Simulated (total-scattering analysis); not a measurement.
# Liquid Ni₂₂Al₇₈: G(r) peak by peak

Liquid Ni₂₂Al₇₈ at 1250 K, in a periodic box of 600 atoms; classical molecular dynamics, EAM Ni-Al-H potential (Angelo, Moody and Baskes, Modell. Simul. Mater. Sci. Eng. 3, 289 (1995)). The density is 3.31 g/cm³. All curves are averages over 8.0 ps. How it was made: 600 atoms placed at random at 3.25 g/cm³, melted at 2330 K for 8 ps, cooled at 50 K/ps. Whether it lies above its melting point isn't tested.

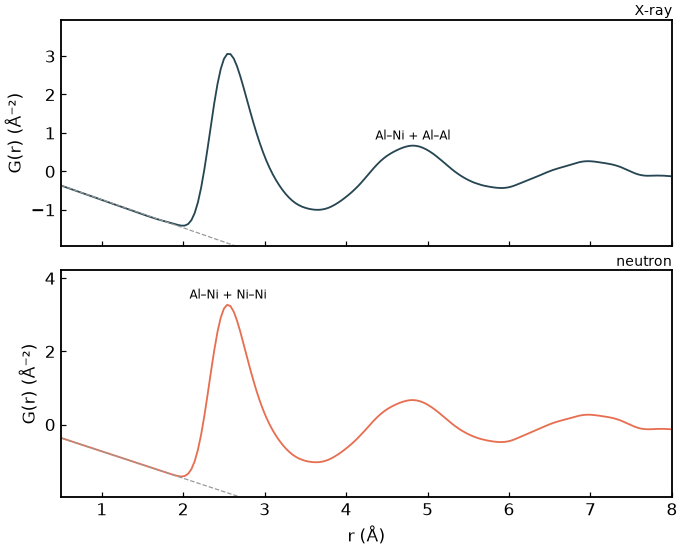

In the X-ray curve the peak at 4.82 Å comes mainly from Al–Ni and Al–Al pairs together. In the neutron curve the peak at 2.55 Å comes mainly from Al–Ni and Ni–Ni pairs together. X-rays bring out Al–Al (38 % of their weight at Q = 0, 29 % for neutrons), neutrons Ni–Ni (22 % against 15 %). At small r no two atoms meet, and G(r) follows −4πρ₀r (dashed) with ρ₀ = 0.0585 atoms per Å³. Measured curves are checked by that slope. The curves include the broadening of a measurement up to Q = 20 Å⁻¹ with a Lorch window.

Values given without a source come from calculations.

The run (LAMMPS, dynamics of 38362 steps in all, Al31Ni9, 600 atoms) took 30 s on 1 thread of Arm Neoverse V1, shared host.
